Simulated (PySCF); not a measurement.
## Electronic structure of C8H10N2Si (SMILES C#Cc1cn([SiH2]C2CC2)cn1) in real space

The calculation's input:

```
{"job": {"kind": "uv", "xc": "CAM-B3LYP", "basis": "def2-SVPD", "ip": false}, "charge": 0, "multiplicity": 1}
C      5.477852     0.011408     0.151216
C      4.270416    -0.059242     0.058549
C      2.852413    -0.129055    -0.041062
C      1.932084     0.664140     0.615879
N      0.689582     0.228938     0.217275
Si    -0.900538     0.908388     0.676224
C     -2.190839    -0.390525     0.411294
C     -3.606855     0.021039     0.074206
C     -2.762990    -0.618249    -0.972169
C      0.927476    -0.802159    -0.662004
N      2.195908    -1.042924    -0.836217
H      6.547045     0.075371     0.227125
H      2.071755     1.477136     1.324526
H     -1.202758     2.087778    -0.188235
H     -0.756886     1.341690     2.094249
H     -2.094991    -1.284865     1.037398
H     -4.415628    -0.563051     0.520618
H     -3.834567     1.087279    -0.023828
H     -2.400848     0.003657    -1.797226
H     -2.981505    -1.650168    -1.259609
H      0.110794    -1.344524    -1.139222
```

Command:

```sh
OMP_NUM_THREADS=1 python probes_run.py task.json out
```

Geometry: PBE0-D3(BJ)/def2-SVP.

The calculation used CAM-B3LYP/def2-SVPD, SCF density, gas phase (PySCF).

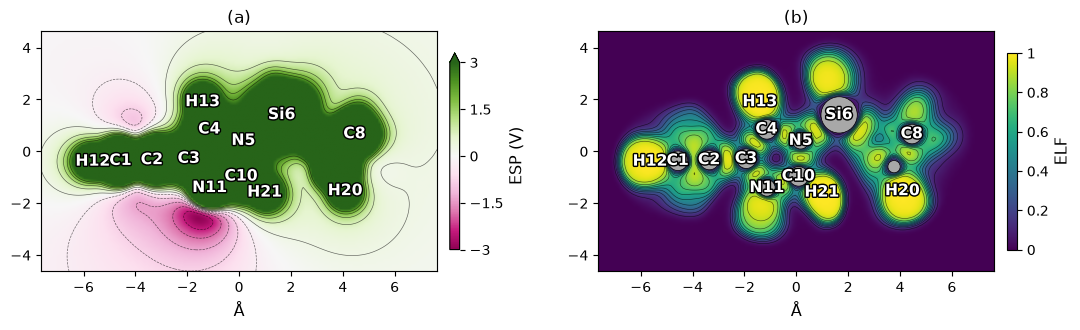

Figure 1. (a) molecular electrostatic potential; (b) electron localisation function on the plane of atoms N5, C10 and N11. Grey discs cover the atomic cores in the ELF map.

What does the map show?

- The plane passes through C, N, Si and H nuclei.
- C–C (1.21 Å): the ELF peaks at about 0.85 between the atoms: a short, multiple covalent bond.
- C–N (1.30 Å): the ELF peaks at about 0.90 between the atoms; localised, covalent bonding.
- Si–N (1.79 Å): the ELF peaks at about 0.95 between the atoms, as expected for a shared but strongly polarised pair.
- C–H (1.07 Å): the ELF climbs to about 1 towards the hydrogen, as it does in any bond to H; an ordinary covalent bond to hydrogen.
- C–N (1.38 Å): the ELF peaks at about 0.90 between the atoms; a covalent bond.
- The ELF also peaks beside N11, away from the bonds: lone-pair regions.
- In this plane, outside the dense part of the molecule, the potential is most negative (−2.9 V) near N11.

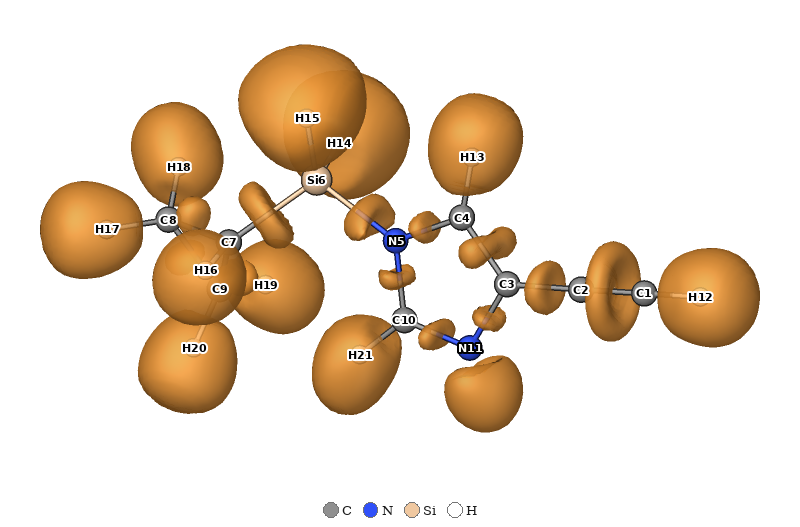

Figure 2. Isosurface of the electron localisation function at 0.85 (orange), seen at a tilt. Only the valence region is drawn (cores and ρ < 0.01 e/Å³ removed).

Identify the bonds, lone pairs and shells in this picture.

The surface consists of six regions between bonded C–C atoms (shared pairs), four regions between bonded C–N atoms (shared pairs), one region between bonded C–Si atoms (shared pairs), one region between bonded N–Si atoms (shared pairs), ten regions around hydrogen nuclei and one lobe on N, pointing away from the bonds (lone pairs).

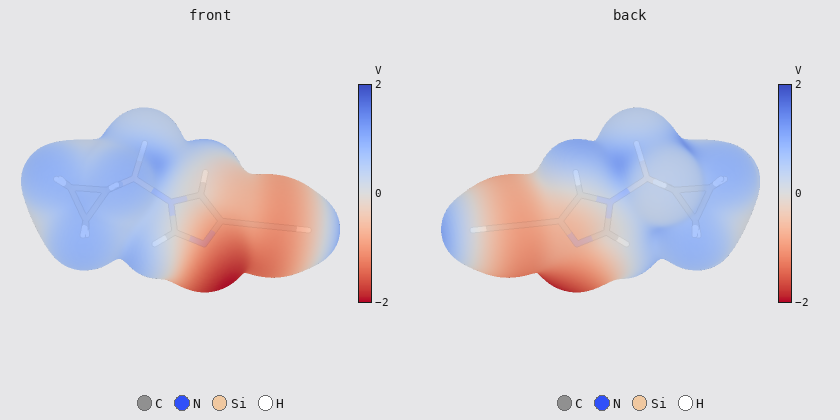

Figure 3. The electrostatic potential painted on the density surface at 0.001 e/bohr³, seen from the front and from behind; the colour scale runs from red (negative) to blue (positive).

Where is the surface potential most negative and most positive?

The most negative region (about −1.9 V, or −44 kcal/mol for a unit charge) lies over N11, the most positive (about +1.1 V, or +25 kcal/mol for a unit charge) over Si6. N11 is a likely acceptor of a hydrogen bond.

How polar is the molecule by this calculation?

Its dipole moment is 4.97 D.

Time and hardware: the TDDFT CAM-B3LYP/def2-SVPD run behind this (21 atoms in its input) needed 5.1 min on one thread of Arm Neoverse N1, with a peak memory of 1.7 GiB. The host was shared, so the time is rough.
